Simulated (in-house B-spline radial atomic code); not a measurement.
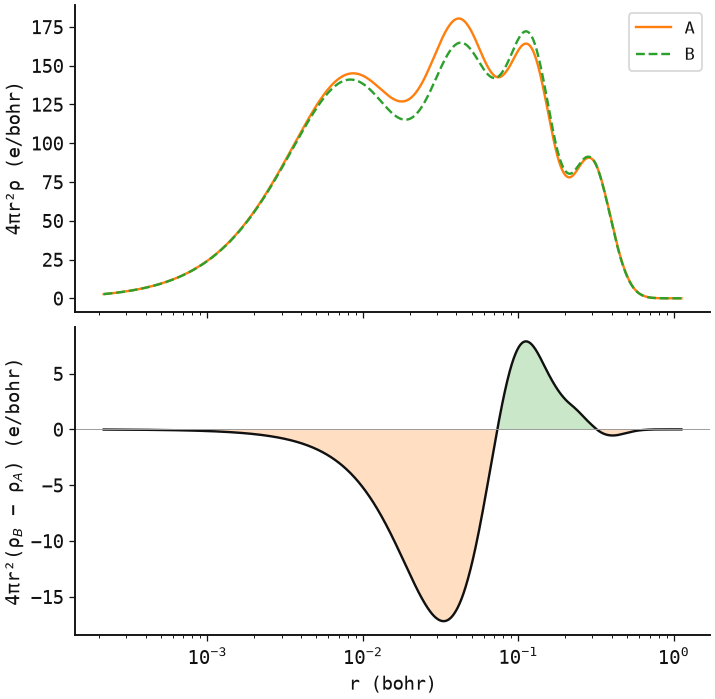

Np⁴⁶⁺ (Z = 93, 47 electrons) was computed in two configurations: [Ar] 3d9 4s2 4p6 4d10 4f2 (3d3/2: 4, 3d5/2: 5, 4f5/2: 0.8571, 4f7/2: 1.1429); [He] 2s2 2p5 3s2 3p6 3d10 4s2 4p6 4d10 4f2 (2p1/2: 1, 2p3/2: 4, 4f5/2: 0.8571, 4f7/2: 1.1429). Computed with an in-house B-spline radial code: Dirac-Hartree-Fock, average of configuration, Fermi nucleus, basis-set limit.

The plot shows both radial densities and the radial density of run B less that of run A; on the logarithmic r axis, areas aren't charges.

> Assign A and B and describe the change of the density.

A is [Ar] 3d9 4s2 4p6 4d10 4f2 (3d3/2: 4, 3d5/2: 5, 4f5/2: 0.8571, 4f7/2: 1.1429); B is [He] 2s2 2p5 3s2 3p6 3d10 4s2 4p6 4d10 4f2 (2p1/2: 1, 2p3/2: 4, 4f5/2: 0.8571, 4f7/2: 1.1429). B holds 0.82 electrons more than A where the difference is positive (most at r = 0.11 bohr) and 0.82 electrons fewer where it is negative (most at r = 0.033 bohr), with no net change. The energy of B less that of A is 18.07 keV.

Run times: of two timed runs behind this, the shorter needed 1.1 s of wall time and the longer 1.2 s, on one thread (processor not recorded).
